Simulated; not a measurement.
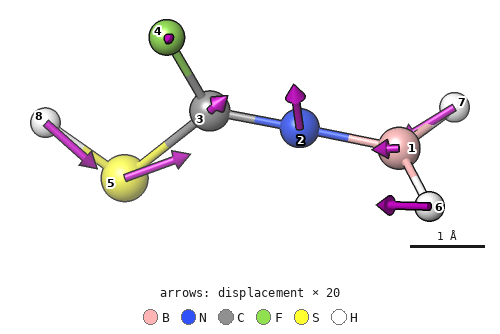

This is a relaxation of CH$_{3}$BFNS. The starting structure is drawn; purple arrows show the displacements, magnified 20 times. The two geometries are superimposed by the best rigid fit.

The picture is a ball-and-stick view, seen from a free direction.

The start comes from PBE-D4/def2-SVP.

Theory: RKS PBE0-D4/def2-TZVP. (force threshold 0.005 eV/Å; at most 150 steps)

Question: Describe the change and its energy.

Answer: S5 moves most after the best rigid fit: 0.049 Å. By element the largest moves are S 0.049 Å, H 0.048 Å, N 0.039 Å, B 0.020 Å, C 0.019 Å, F 0.007 Å. Among the contacts that change: C3–S5 1.776 → 1.753 Å, B1–H6 1.219 → 1.197 Å, S5–H8 1.362 → 1.342 Å, N2–C3 1.243 → 1.224 Å. Bond angles that change, for instance: B1–N2–C3 179.0° → 176.2°. Over 9 accepted moves (10 points after the start) the energy falls by 1.12 kcal/mol. The largest force component goes from 1.3 to 0.0044 eV/Å. The line search rejected the trial step at point 2 of the run, counted from 0.

Run time: a run of the PBE0-D4/def2-TZVP relaxation behind this (8 atoms in its input) needed 40 s (wall time) on 2 threads of Arm Neoverse V2. Command: `dft run in.yaml --threads 2 --pin off --events-out ev --progress --plain --max-ram 4352MiB`. The host was shared, and the program was a development build.
